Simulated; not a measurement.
# SnO: from a guess to a relaxed structure

The task: take a trial cell of SnO to zero force and stress.

Computed with an electronic-structure code (DFT PBE, scalar-relativistic, plane waves, PAW, unless a step's input says otherwise).

**1. The starting structure**

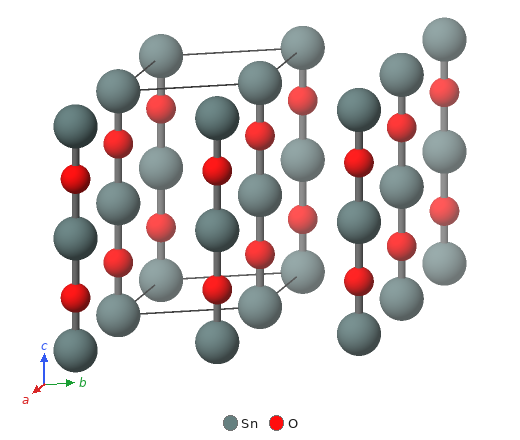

The starting structure, seen slightly off an axis (tin teal, oxygen red). 2×2×1 cells are drawn. Atoms on the faces are drawn again on the opposite ones.

As a file:

```cif
data_structure
_symmetry_space_group_name_H-M 'P 1'
_symmetry_Int_Tables_number 1
_cell_length_a 3.8295
_cell_length_b 3.8295
_cell_length_c 6.0965
_cell_angle_alpha 90.000
_cell_angle_beta 90.000
_cell_angle_gamma 120.000
_cell_volume 77.43
loop_
_atom_site_label
_atom_site_type_symbol
_atom_site_fract_x
_atom_site_fract_y
_atom_site_fract_z
_atom_site_occupancy
Sn1 Sn 0.00000 0.00000 0.00000 1
Sn2 Sn 0.00000 0.00000 0.50000 1
O1 O 0.00000 0.00000 0.23486 1
O2 O 0.00000 0.00000 0.76514 1
```

A structure generator made this guess: random cell by space group and Wyckoff sites (P6/mmm, No. 191). Lengths come from tabulated atomic sizes and are only a guess.

**2. Probe: one point on a coarse mesh**

File input.yaml:

```yaml
crystal:
  lattice:
    - [3.82952415, 0.0, 0.0]
    - [-1.91476207, 3.3164652, 0.0]
    - [0.0, 0.0, 6.09651361]
  atoms:
    - { symbol: Sn, position: [0.0, 0.0, 0.0] }
    - { symbol: Sn, position: [0.0, 0.0, 0.5] }
    - { symbol: O, position: [0.0, 0.0, 0.23485779] }
    - { symbol: O, position: [0.0, 0.0, 0.76514221] }
basis:
  ecutwfc: 420
kpoints:
  mp_grid: { grid: [6, 6, 4] }
hamiltonian:
  xc: pbe
scf:
  occupations: { method: gaussian, width: 0.1 }
  lower_state_search: "off"
output:
  forces: true
  stress: true
  eigenvalues: true
```

Started as:

```
$ dft run input.yaml --threads 1 --pin off --max-ram 2560MiB --backend cpu --events-out ev --progress --plain --runs-dir out
```

Output, shortened:

```text
Warning: RAYON_NUM_THREADS=1 ignored (pool sized by the plan → 1); use --threads N
[...]
Pseudopotentials: kind: paw
Pseudopotential: Sn, paw, valence charge 14, recommended cutoff 420 eV (normal), Sn.paw
Pseudopotential: O, paw, valence charge 6, recommended cutoff 420 eV (normal), O.paw
Functional definition: PBE
[...]
Crystal: 4 atoms, lattice volume = 77.429 Å³
Basis set: ecut = 420 eV, 1509 PW (Γ), exchange–correlation on 54×54×90 points (8 copies of the dense FFT grid, shifted against one another)
Bands: 24, of which v1, the nominal top of the filled ones, is band 20 counted from 1 (19 counted from 0)
Symmetry: 24 space group operations
Space group: P6/mmm (ITA 191), of the structure as read, at distance tolerance 4.3e-5 Å
[...]
SCF converged after 8 iterations
Free energy (F): -13157.476314 eV
[...]
E sigma→0 (E₀):  -13157.471273 eV
Entropy (-TS):   -0.010082 eV (-2.520 meV/atom)
Fermi energy:    9.603672 eV
[...]
--- Forces (eV/Å), atoms counted from 1 ---
  atom   1  Sn     0.00000000     0.00000000     0.00000000
  atom   2  Sn     0.00000000    -0.00000000     0.00000000
  atom   3  O      0.00000000    -0.00000000    27.15792041
  atom   4  O      0.00000000    -0.00000000   -27.15792041
[...]
--- Stress (GPa, compression-positive) ---
       -7.043602       0.000000       0.000000
        0.000000      -7.043602       0.000000
        0.000000       0.000000     405.347482
  P = ⅓ Tr σ = 130.4201 GPa (1304.201 kbar)
--- Band table (eV; the first three rows and the last of 21) ---
[... band rows left out ...]
[...]
```

Wall time 1.5 s (1 thread of Intel Xeon 6975P-C (Granite Rapids), shared host); peak memory 0.38 GiB.

From the probe: pressure 130.4 GPa, largest force 27.16 eV/Å, gap on this mesh none (metal). A cheap, loose relaxation comes first.

**3. Rough relaxation on the coarse mesh**

input.yaml: that of step 2 with these lines changed.

```diff
@@ -23 +23,6 @@
   eigenvalues: true
+relax:
+  adjacent_minimum: "off"
+  f_tol: 0.04
+  max_steps: 70
+  cell: { stress_tol: 0.4 }
```

Started as:

```
$ dft run input.yaml --threads 1 --pin off --max-ram 2560MiB --backend cpu --events-out ev --progress --plain --runs-dir out
```

Output:

```text
Warning: RAYON_NUM_THREADS=1 ignored (pool sized by the plan → 1); use --threads N
Engine: dft, x86_64-unknown-linux-gnu
Pseudopotentials: kind: paw
Pseudopotential: Sn, paw, valence charge 14, recommended cutoff 420 eV (normal), Sn.paw
Pseudopotential: O, paw, valence charge 6, recommended cutoff 420 eV (normal), O.paw
Functional definition: PBE
  parameter kappa = 0.804
  parameter beta = 0.06672455060314922
  exchange = pbe_x(kappa = kappa, mu = beta*pi^2/3)
  correlation = pbe_c(beta = beta)
Crystal: 4 atoms, lattice volume = 77.429 Å³
Basis set: ecut = 420 eV, 1509 PW (Γ), exchange–correlation on 54×54×90 points (8 copies of the dense FFT grid, shifted against one another)
Bands: 24, of which v1, the nominal top of the filled ones, is band 20 counted from 1 (19 counted from 0)
Symmetry: 24 space group operations
Space group: P6/mmm (ITA 191), of the structure as read, at distance tolerance 4.3e-5 Å
k-points: 21 of 144
Non-local potential: Sn, projectors of the file, l = 0: 2, l = 1: 2, l = 2: 2, l = 3: 2
Non-local potential: O, projectors of the file, l = 0: 2, l = 1: 2, l = 2: 1
PAW form: soft (Blöchl's): semilocal exchange-correlation on the pseudo side does not see the compensation charge
PAW one-centre angular grid: Sn, 590 points (default); XC on 64 Gauss nodes
PAW one-centre angular grid: O, 110 points (default); XC on 64 Gauss nodes
Initial density: superposition of atomic densities (neutral atoms: chi_scale 0, normalization atom), corrected by the library's trained network
Initial wavefunctions: pseudopotential atomic-orbital guess
Functional: x = pbe(κ = 0.804, μ = 0.2195149727645171), c = pbe(β = 0.06672455060314922)
SCF iter   1: F=—  HF=-13157.530758 eV  |F-HF|=—  |Δ(HF+E_count)|=         —  Δρ=2.46e-2  dr2=3.44e-1  ethr=1.77e-3  ⟨swp⟩=6.1  Hψ=2685  notcnv=0
preconditioner: auto → LDOS  [insulator: Δε(μ)=0.290 eV  Ē_g=18.994 eV  σ=0.100 eV  W_gap=0.53  n_scr=22 (ndim 8)  ℏωp=26.0 eV  f_vac=0.085  D(μ)=2.18/eV (n_scr^D=22)  ε∞_Penn≈2.9  β→1.0]
SCF iter   2: F=—  HF=-13157.477067 eV  |F-HF|=—  |Δ(HF+E_count)|=   5.37e-2  Δρ=6.62e-3  dr2=3.25e-2  ethr=8.59e-4  ⟨swp⟩=2.4  Hψ=957  notcnv=0  defer=1
SCF iter   3: F=—  HF=-13157.475671 eV  |F-HF|=—  |Δ(HF+E_count)|=   1.40e-3  Δρ=2.67e-3  dr2=6.11e-3  ethr=8.12e-5  ⟨swp⟩=2.0  Hψ=754  notcnv=0  defer=1
SCF iter   4: F=—  HF=-13157.474609 eV  |F-HF|=—  |Δ(HF+E_count)|=   1.06e-3  Δρ=7.88e-4  dr2=3.61e-4  ethr=1.53e-5  ⟨swp⟩=2.2  Hψ=787  notcnv=0  defer=1
SCF iter   5: F=—  HF=-13157.474500 eV  |F-HF|=—  |Δ(HF+E_count)|=   1.09e-4  Δρ=1.83e-4  dr2=6.00e-5  ethr=9.02e-7  ⟨swp⟩=2.6  Hψ=943  notcnv=0  defer=1
SCF iter   6: F=—  HF=-13157.476316 eV  |F-HF|=—  |Δ(HF+E_count)|=   1.82e-3  Δρ=9.58e-5  dr2=6.84e-6  ethr=1.50e-7  ⟨swp⟩=2.0  Hψ=924  notcnv=0  defer=1
SCF iter   7: F=—  HF=-13157.476314 eV  |F-HF|=—  |Δ(HF+E_count)|=   2.65e-6  Δρ=2.05e-5  dr2=4.14e-7  ethr=1.71e-8  ⟨swp⟩=2.0  Hψ=928  notcnv=0  defer=1
SCF iter   8: F=-13157.476314 eV  HF=-13157.476314 eV  |F-HF|=4.86e-9  |Δ(HF+E_count)|=   1.84e-8  Δρ=6.52e-6  dr2=2.58e-8  ethr=2.50e-10  ⟨swp⟩=7.7  Hψ=2626  notcnv=0
SCF 1 converged in 8 iterations: F = -13157.476314 eV  dr2 = 2.58e-8
relax step   1: F+E_penalty+E_count = -13157.47631380 eV  Δ(F+E_penalty+E_count) = +0.000e0 eV  max|allowed force component| = 2.716e1 eV/Å  Δτ_max = 0.0000 Å  P = +130.420 GPa  Ω = 77.429 Å³  (8 SCF iters, dr2 threshold 1.00e-7 eV, accepted)
Crystal: 4 atoms, lattice volume = 81.067 Å³
Basis set: ecut = 420 eV, 1581 PW (Γ), exchange–correlation on 54×54×90 points (8 copies of the dense FFT grid, shifted against one another)
Initial density: handed on by an earlier stage of this run
Initial wavefunctions: those handed on with the density
iter 1 solved again at ethr=1.82e-3 eV; its pass at ethr=3.10e-3 eV (dr2=7.28e-1 eV) is discarded
SCF iter   1: F=—  HF=-13167.443857 eV  |F-HF|=—  |Δ(HF+E_count)|=         —  Δρ=3.53e-2  dr2=7.28e-1  ethr=1.82e-3  ⟨swp⟩=1.0  Hψ=3153  notcnv=0
preconditioner: auto → LDOS  [insulator: Δε(μ)=0.193 eV  Ē_g=18.385 eV  σ=0.100 eV  W_gap=0.55  n_scr=22 (ndim 8)  ℏωp=25.3 eV  f_vac=0.037  D(μ)=0.44/eV (n_scr^D=2)  ε∞_Penn≈2.9  β→1.0]
SCF iter   2: F=—  HF=-13167.390885 eV  |F-HF|=—  |Δ(HF+E_count)|=   5.30e-2  Δρ=2.90e-2  dr2=4.73e-1  ethr=1.82e-3  ⟨swp⟩=3.4  Hψ=1126  notcnv=0
preconditioner: auto → Resta (q_TF=auto, 2.425 Å⁻¹)  ε∞=2.9  [insulator: Δε(μ)=0.206 eV  Ē_g=18.427 eV  σ=0.100 eV  W_gap=0.51  n_scr=22 (ndim 8)  ℏωp=25.3 eV  f_vac=0.041  D(μ)=0.43/eV (n_scr^D=0)  ε∞_Penn≈2.9  β→0.5]
SCF iter   3: F=—  HF=-13167.246027 eV  |F-HF|=—  |Δ(HF+E_count)|=   1.45e-1  Δρ=2.03e-3  dr2=1.29e-3  ethr=1.18e-3  ⟨swp⟩=2.9  Hψ=995  notcnv=0  defer=1
SCF iter   4: F=—  HF=-13167.247132 eV  |F-HF|=—  |Δ(HF+E_count)|=   1.10e-3  Δρ=5.25e-4  dr2=2.75e-4  ethr=3.23e-6  ⟨swp⟩=2.4  Hψ=957  notcnv=0  defer=1
SCF iter   5: F=—  HF=-13167.248989 eV  |F-HF|=—  |Δ(HF+E_count)|=   1.86e-3  Δρ=1.64e-4  dr2=2.08e-5  ethr=6.86e-7  ⟨swp⟩=2.0  Hψ=922  notcnv=0  defer=1
SCF iter   6: F=—  HF=-13167.249010 eV  |F-HF|=—  |Δ(HF+E_count)|=   2.08e-5  Δρ=4.86e-5  dr2=2.67e-6  ethr=5.21e-8  ⟨swp⟩=3.0  Hψ=996  notcnv=0  defer=1
SCF iter   7: F=-13167.249013 eV  HF=-13167.249013 eV  |F-HF|=1.81e-7  |Δ(HF+E_count)|=   2.76e-6  Δρ=1.40e-5  dr2=2.02e-7  ethr=1.00e-9  ⟨swp⟩=8.2  Hψ=2598  notcnv=0
SCF 2 converged in 7 iterations: F = -13167.249013 eV  dr2 = 2.02e-7
relax step   2: F+E_penalty+E_count = -13167.24901305 eV  Δ(F+E_penalty+E_count) = -9.773e0 eV  max|allowed force component| = 5.967e0 eV/Å  Δτ_max = 0.0626 Å  P = +82.033 GPa  Ω = 81.067 Å³  energy of the carried Pulay correction = -2.008e-2 eV  (7 SCF iters, dr2 threshold 4.00e-7 eV, accepted)
Crystal: 4 atoms, lattice volume = 84.302 Å³
Basis set: ecut = 420 eV, 1643 PW (Γ), exchange–correlation on 54×54×90 points (8 copies of the dense FFT grid, shifted against one another)
iter 1 solved again at ethr=9.38e-4 eV; its pass at ethr=3.10e-3 eV (dr2=3.75e-1 eV) is discarded
SCF iter   1: F=—  HF=-13172.583222 eV  |F-HF|=—  |Δ(HF+E_count)|=         —  Δρ=2.54e-2  dr2=3.74e-1  ethr=9.38e-4  ⟨swp⟩=1.1  Hψ=3017  notcnv=0
preconditioner: auto → LDOS  [insulator: Δε(μ)=0.149 eV  Ē_g=18.494 eV  σ=0.100 eV  W_gap=0.70  n_scr=22 (ndim 8)  ℏωp=25.6 eV  f_vac=0.063  D(μ)=0.55/eV (n_scr^D=2)  ε∞_Penn≈2.9  β→1.0]
SCF iter   2: F=—  HF=-13172.561232 eV  |F-HF|=—  |Δ(HF+E_count)|=   2.20e-2  Δρ=2.10e-2  dr2=2.51e-1  ethr=9.36e-4  ⟨swp⟩=3.0  Hψ=1084  notcnv=0
SCF iter   3: F=—  HF=-13172.490775 eV  |F-HF|=—  |Δ(HF+E_count)|=   7.05e-2  Δρ=5.88e-4  dr2=2.69e-4  ethr=6.28e-4  ⟨swp⟩=2.4  Hψ=939  notcnv=0  defer=1
SCF iter   4: F=—  HF=-13172.492430 eV  |F-HF|=—  |Δ(HF+E_count)|=   1.65e-3  Δρ=2.73e-4  dr2=4.70e-5  ethr=6.73e-7  ⟨swp⟩=2.4  Hψ=950  notcnv=0  defer=1
SCF iter   5: F=—  HF=-13172.492415 eV  |F-HF|=—  |Δ(HF+E_count)|=   1.47e-5  Δρ=5.59e-5  dr2=5.70e-6  ethr=1.18e-7  ⟨swp⟩=2.0  Hψ=923  notcnv=0  defer=1
SCF iter   6: F=—  HF=-13172.492414 eV  |F-HF|=—  |Δ(HF+E_count)|=   5.68e-7  Δρ=2.06e-5  dr2=6.04e-7  ethr=1.42e-8  ⟨swp⟩=2.1  Hψ=813  notcnv=0  defer=1
SCF iter   7: F=-13172.492414 eV  HF=-13172.492414 eV  |F-HF|=2.17e-8  |Δ(HF+E_count)|=   2.19e-8  Δρ=5.79e-6  dr2=3.61e-8  ethr=1.00e-9  ⟨swp⟩=6.9  Hψ=2247  notcnv=0
SCF 3 converged in 7 iterations: F = -13172.492414 eV  dr2 = 3.61e-8
relax step   3: F+E_penalty+E_count = -13172.49241444 eV  Δ(F+E_penalty+E_count) = -5.243e0 eV  max|allowed force component| = 2.431e0 eV/Å  Δτ_max = 0.0123 Å  P = +54.451 GPa  Ω = 84.302 Å³  energy of the carried Pulay correction = -3.717e-2 eV  (7 SCF iters, dr2 threshold 4.00e-7 eV, accepted)
[... from here on, the SCF cycles and remarks between the steps are left out ...]
relax step   4: F+E_penalty+E_count = -13176.06708576 eV  Δ(F+E_penalty+E_count) = -3.575e0 eV  max|allowed force component| = 1.622e0 eV/Å  Δτ_max = 0.0009 Å  P = +34.985 GPa  Ω = 85.023 Å³  energy of the carried Pulay correction = -4.089e-2 eV  (6 SCF iters, dr2 threshold 4.00e-7 eV, accepted)
relax step   5: F+E_penalty+E_count = -13178.45044696 eV  Δ(F+E_penalty+E_count) = -2.383e0 eV  max|allowed force component| = 9.441e-1 eV/Å  Δτ_max = 0.0022 Å  P = +21.597 GPa  Ω = 81.866 Å³  energy of the carried Pulay correction = -2.436e-2 eV  (6 SCF iters, dr2 threshold 4.00e-7 eV, accepted)
relax step   6: F+E_penalty+E_count = -13179.63046772 eV  Δ(F+E_penalty+E_count) = -1.180e0 eV  max|allowed force component| = 4.641e-1 eV/Å  Δτ_max = 0.0031 Å  P = +9.254 GPa  Ω = 83.232 Å³  energy of the carried Pulay correction = -3.159e-2 eV  (6 SCF iters, dr2 threshold 4.00e-7 eV, accepted)
relax step   7: F+E_penalty+E_count = -13180.08469694 eV  Δ(F+E_penalty+E_count) = -4.542e-1 eV  max|allowed force component| = 1.473e-1 eV/Å  Δτ_max = 0.0068 Å  P = +0.015 GPa  Ω = 81.957 Å³  energy of the carried Pulay correction = -2.485e-2 eV  (6 SCF iters, dr2 threshold 4.00e-7 eV, accepted)
relax step   8: F+E_penalty+E_count = -13180.11506189 eV  Δ(F+E_penalty+E_count) = -3.036e-2 eV  max|allowed force component| = 7.265e-2 eV/Å  Δτ_max = 0.0013 Å  P = +1.473 GPa  Ω = 76.163 Å³  energy of the carried Pulay correction = +7.208e-3 eV  (6 SCF iters, dr2 threshold 4.00e-7 eV, rejected (line search))
relax step   9: F+E_penalty+E_count = -13180.11344582 eV  Δ(F+E_penalty+E_count) = -2.875e-2 eV  max|allowed force component| = 1.415e-3 eV/Å  Δτ_max = 0.0043 Å  P = -0.040 GPa  Ω = 79.277 Å³  energy of the carried Pulay correction = -1.032e-2 eV  (7 SCF iters, accepted)
relax step  10: F+E_penalty+E_count = -13180.43174859 eV  Δ(F+E_penalty+E_count) = -3.183e-1 eV  max|allowed force component| = 1.232e-3 eV/Å  Δτ_max = 0.0000 Å  P = +2.686 GPa  Ω = 79.277 Å³  stress off target by 7.75e0 GPa  SCF on the basis re-selected at this cell (its energy is not comparable with the rows above)  (6 SCF iters)
relax step  11: F+E_penalty+E_count = -13180.45286604 eV  Δ(F+E_penalty+E_count) = -2.112e-2 eV  max|allowed force component| = 5.992e-3 eV/Å  Δτ_max = 0.0003 Å  P = +0.354 GPa  Ω = 80.897 Å³  energy of the carried Pulay correction = -3.705e-3 eV  (5 SCF iters, dr2 threshold 4.00e-7 eV, accepted)
relax step  12: F+E_penalty+E_count = -13180.45194765 eV  Δ(F+E_penalty+E_count) = +9.184e-4 eV  max|allowed force component| = 3.558e-4 eV/Å  Δτ_max = 0.0002 Å  P = -0.044 GPa  Ω = 81.408 Å³  energy of the carried Pulay correction = -5.064e-3 eV  (4 SCF iters, dr2 threshold 4.00e-7 eV, accepted)
iter 1 solved again at ethr=5.86e-8 eV; its pass at ethr=3.10e-3 eV (dr2=2.34e-5 eV) is discarded
SCF iter   1: F=—  HF=-13180.456792 eV  |F-HF|=—  |Δ(HF+E_count)|=         —  Δρ=1.92e-4  dr2=4.28e-6  ethr=5.86e-8  ⟨swp⟩=4.1  Hψ=3919  notcnv=0
preconditioner: auto → LDOS  [metal: Δε(μ)=0.033 eV  Ē_g=16.997 eV  σ=0.100 eV  W_gap=0.19  n_scr=24 (ndim 8)  ℏωp=26.0 eV  f_vac=0.024  D(μ)=1.07/eV (n_scr^D=2)  β→1.0]
SCF iter   2: F=—  HF=-13180.456986 eV  |F-HF|=—  |Δ(HF+E_count)|=   1.94e-4  Δρ=9.24e-5  dr2=5.10e-6  ethr=1.07e-8  ⟨swp⟩=2.0  Hψ=924  notcnv=0
SCF iter   3: F=—  HF=-13180.456984 eV  |F-HF|=—  |Δ(HF+E_count)|=   1.90e-6  Δρ=1.60e-5  dr2=6.52e-8  ethr=1.07e-8  ⟨swp⟩=2.0  Hψ=708  notcnv=0
SCF iter   4: F=—  HF=-13180.456986 eV  |F-HF|=—  |Δ(HF+E_count)|=   1.51e-6  Δρ=1.72e-6  dr2=8.37e-10  ethr=6.40e-12  ⟨swp⟩=5.0  Hψ=2490  notcnv=0
SCF iter   5: F=-13180.456986 eV  HF=-13180.456986 eV  |F-HF|=1.20e-10  |Δ(HF+E_count)|=   4.73e-9  Δρ=4.62e-7  dr2=1.41e-10  ethr=2.09e-12  ⟨swp⟩=2.9  Hψ=1797  notcnv=0
SCF 13 converged in 5 iterations: F = -13180.456986 eV  dr2 = 1.41e-10
relax step  13: F+E_penalty+E_count = -13180.45698565 eV  Δ(F+E_penalty+E_count) = -5.038e-3 eV  max|allowed force component| = 3.418e-4 eV/Å  Δτ_max = 0.0000 Å  P = -0.036 GPa  Ω = 81.408 Å³  stress off target by 8.62e-2 GPa  SCF on the basis re-selected at this cell (its energy is not comparable with the rows above)  (5 SCF iters)
basis re-selected at this cell: Δ(F+E_penalty+E_count) = -5.038e-3 eV, ΔP = +0.009 GPa vs the last step (what re-selecting the basis moved, of the pressure what is left beyond the Pulay correction that the steps carried, after the strain that the cell walked since its last selection, with what the two solves' SCF thresholds leave and, on support functions, any second-order correction that the steps lacked; it is no measure of the basis error at this ecutwfc). This SCF's stress stands 8.62e-2 GPa from its target on what of the cell is left free (relax.cell.stress_tol is 4.00e-1 GPa) and its largest allowed force component is 3.42e-4 eV/Å (relax.f_tol is 4.00e-2 eV/Å): within both
SCF converged after 5 iterations
Free energy (F): -13180.456986 eV
Harris-Foulkes:  -13180.456986 eV  (|F-HF|=1.20e-10)
Internal energy: -13180.451623 eV  (E = F + TS)
E sigma→0 (E₀):  -13180.454304 eV
Entropy (-TS):   -0.005363 eV (-1.341 meV/atom)
Fermi energy:    6.712194 eV
--- Per-component energies (eV) ---
  E_band       = -273.048981
  E_kinetic    = 717.704789
  E_local      = -2787.710580  (includes V_loc(G=0)·N_el)
  E_nonlocal   = 33.460894
  E_hartree    = 1463.345317
  E_xc         = -908.297716
  E_vxc        = -374.814640  (∫ρ·V_xc dr)
  E_paw        = -8592.965836  (= ΣΔE_a)
  E_vpaw       = -788.384278  (= ΣTr[D̂ρ^β])
  E_aug_tail   = 0.004727  (compensation charges beyond the density's cutoff)
  E_ewald      = -3105.993218
  E_smearing   = -0.005363  (= −TS)
  E_closure    = 0.000000  (closes the sum)
  Σ components = -13180.456986   (vs F -13180.456986, Δ=0.00e0)
--- Forces (eV/Å), atoms counted from 1 ---
  atom   1  Sn    -0.00000000     0.00000000     0.00000000
  atom   2  Sn    -0.00000000     0.00000000     0.00000000
  atom   3  O      0.00000000    -0.00000000    -0.00034178
  atom   4  O      0.00000000     0.00000000     0.00034178
  max |Σ_I F_I| component: 5.42e-20 eV/Å
--- Stress (GPa, compression-positive) ---
       -0.010574       0.000000       0.000000
        0.000000      -0.010574       0.000000
        0.000000       0.000000      -0.086240
  P = ⅓ Tr σ = -0.0358 GPa (-0.358 kbar)
--- Band table (eV; the first three rows and the last of 21) ---
  k-point 0: bands = ["-14.9061", "-14.4128", "-14.3911", "-14.3911", "-14.3905", "-14.3905", "-14.1596", "-14.1596", "-14.1416", "-14.1416", "-10.7367", "-10.1691", "-2.6722", "0.4407", "1.2819", "5.1583", "5.1583", "5.5845", "5.5845", "6.9652", "9.9301", "13.9112", "14.2421", "14.2421"]
  k-point 1: bands = ["-14.8427", "-14.4956", "-14.3910", "-14.3910", "-14.3906", "-14.3906", "-14.1569", "-14.1569", "-14.1442", "-14.1442", "-10.6400", "-10.2406", "-2.4462", "-0.6789", "2.6530", "5.2165", "5.2165", "5.5180", "5.5180", "6.1109", "10.6177", "13.1005", "14.4171", "14.4171"]
  k-point 2: bands = ["-14.6787", "-14.6787", "-14.3908", "-14.3908", "-14.3908", "-14.3908", "-14.1506", "-14.1506", "-14.1506", "-14.1506", "-10.4280", "-10.4279", "-1.7711", "-1.7710", "4.4532", "4.4534", "5.3633", "5.3633", "5.3633", "5.3633", "11.8446", "11.8447", "14.8490", "14.8490"]
  k-point 20: bands = ["-14.6137", "-14.6136", "-14.3326", "-14.3326", "-14.3326", "-14.3326", "-14.1899", "-14.1899", "-14.1898", "-14.1898", "-10.0951", "-10.0950", "0.4567", "0.4567", "3.8078", "3.8078", "3.8079", "3.8079", "7.2070", "7.2073", "7.3843", "7.3843", "7.3844", "7.3844"]
--- Relaxed structure (11 steps of the walk, 10 accepted, 2 SCFs on fresh bases) ---
  F+E_penalty+E_count = -13180.45698565 eV   max|allowed force component| = 3.418e-4 eV/Å   (the final SCF, on the basis selected at the relaxed cell)
  cell:  # Å, volume = 81.4080 Å³
    - [3.417546263503319, -2.576196388480225e-9, 0.0]
    - [-1.708773129520608, 2.959681884090559, 0.0]
    - [0.0, 0.0, 8.048365806528263]
  atoms:
    - { symbol: Sn, position: [-9.316788738955046e-34, -5.915475222375768e-40, -7.11358813802766e-20] }
    - { symbol: Sn, position: [-2.8702074238273963e-34, 1.7719598532709623e-39, 0.5] }
    - { symbol: O, position: [6.093498081391221e-34, -5.9020616551669275e-40, 0.2500022037442545] }
    - { symbol: O, position: [6.093498081391221e-34, -5.9020616551669275e-40, 0.7499977962557457] }
```

Wall time 18 s (1 thread of Intel Xeon 6975P-C (Granite Rapids), shared host); peak memory 0.4 GiB.

Relaxation path:

| step | E - E(step 1) (eV/cell) | largest force component (eV/Å) | pressure (GPa) | volume (Å³) |
| --- | --- | --- | --- | --- |
| 1 | 0.0000 | 27.1579 | 130.42 | 77.43 |
| 2 | -9.7727 | 5.9675 | 82.03 | 81.07 |
| 3 | -15.0161 | 2.4306 | 54.45 | 84.30 |
| 4 | -18.5908 | 1.6223 | 34.98 | 85.02 |
| 5 | -20.9741 | 0.9441 | 21.60 | 81.87 |
| 6 | -22.1542 | 0.4641 | 9.25 | 83.23 |
| 7 | -22.6084 | 0.1473 | 0.01 | 81.96 |
| 8 | -22.6387 | 0.0727 | 1.47 | 76.16 |
| 9 | -22.6371 | 0.0014 | -0.04 | 79.28 |
| 10 | -22.9554 | 0.0012 | 2.69 | 79.28 |
| 11 | -22.9766 | 0.0060 | 0.35 | 80.90 |
| 12 | -22.9756 | 0.0004 | -0.04 | 81.41 |
| 13 | -22.9807 | 0.0003 | -0.04 | 81.41 |

Step 1 is the start. Steps 10, 13 each repeat the geometry before them on a plane-wave basis chosen anew, so the energy can jump there without any move. Step 8 was tried and not accepted. The walk judges its steps with a correction for the finite basis (Pulay term) that this column leaves out, so accepted steps can climb here and lower ones be refused.

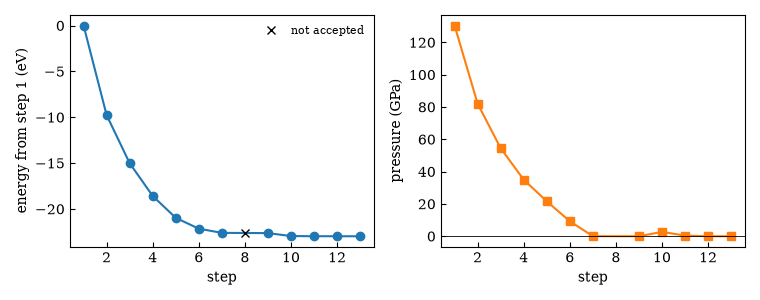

Energy and pressure along the relaxation.

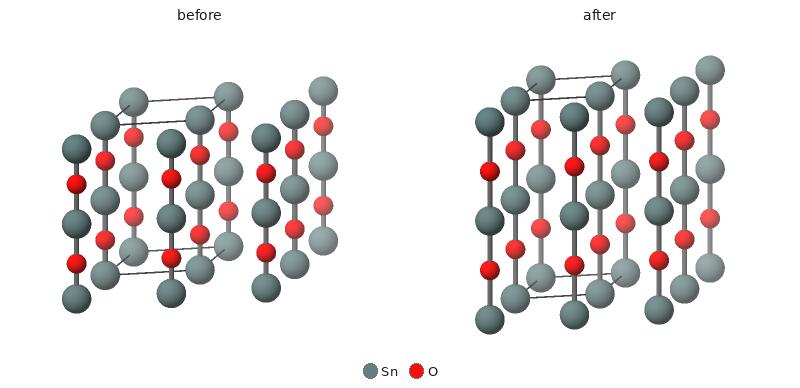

The structure before (left) and after (right) the relaxation, drawn at the same scale.

|  | before | after | change |
| --- | --- | --- | --- |
| a (Å) | 3.830 | 3.418 | -10.8 % |
| b (Å) | 3.830 | 3.418 | -10.8 % |
| c (Å) | 6.097 | 8.048 | +32.0 % |
| volume (Å³/atom) | 19.36 | 20.35 | +5.1 % |
| shortest distance (Å) | 1.432 | 2.012 | +40.5 % |
| space group (0.01 Å) | P6/mmm | P6/mmm | same |

Forces and stress were held to the start's 24 operations: a distortion of lower symmetry was not tested.

(Continued in part 2 of 2.)
